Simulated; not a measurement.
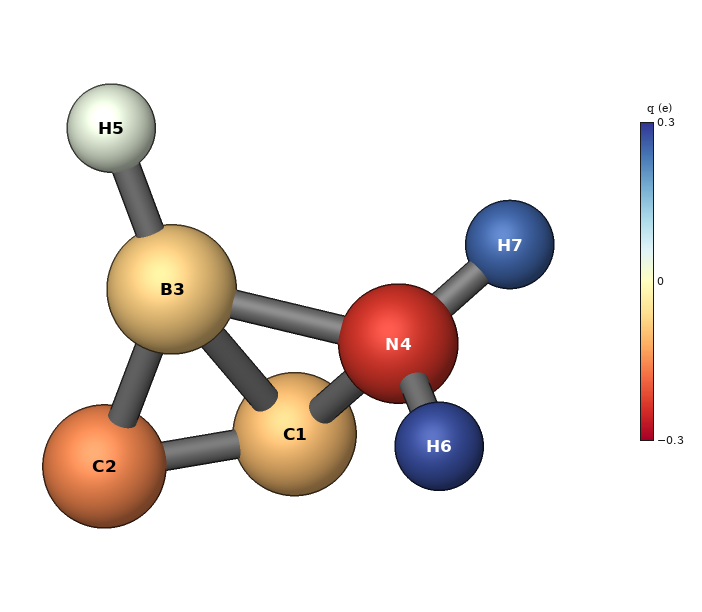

Atoms are coloured by their Mulliken charges. The species is neutral and a spin doublet. The computed structure is the end point of a PBE0-D4/def2-TZVP optimisation. No frequency run is at hand to confirm it as a minimum. Properties computed with UKS PBE0-D4/def2-TZVP.

> Which atom carries the highest charge (most positive or least negative)?

H6 (0.28 e).

> And the lowest?

N4 (−0.23 e).

List the Mulliken charges.

| atom | value (e) |
| --- | --- |
| C1 | −0.10 |
| C2 | −0.15 |
| B3 | −0.08 |
| N4 | −0.23 |
| H5 | 0.04 |
| H6 | 0.28 |
| H7 | 0.25 |

Mulliken values depend strongly on the basis set and can even reverse the polarity of a bond.

Run time: the PBE0-D4/def2-TZVP run behind this (7 atoms in its input) took 36 s (wall time) on 2 threads of Arm Neoverse V1. The host was shared, so the time is rough. The program was a development build.
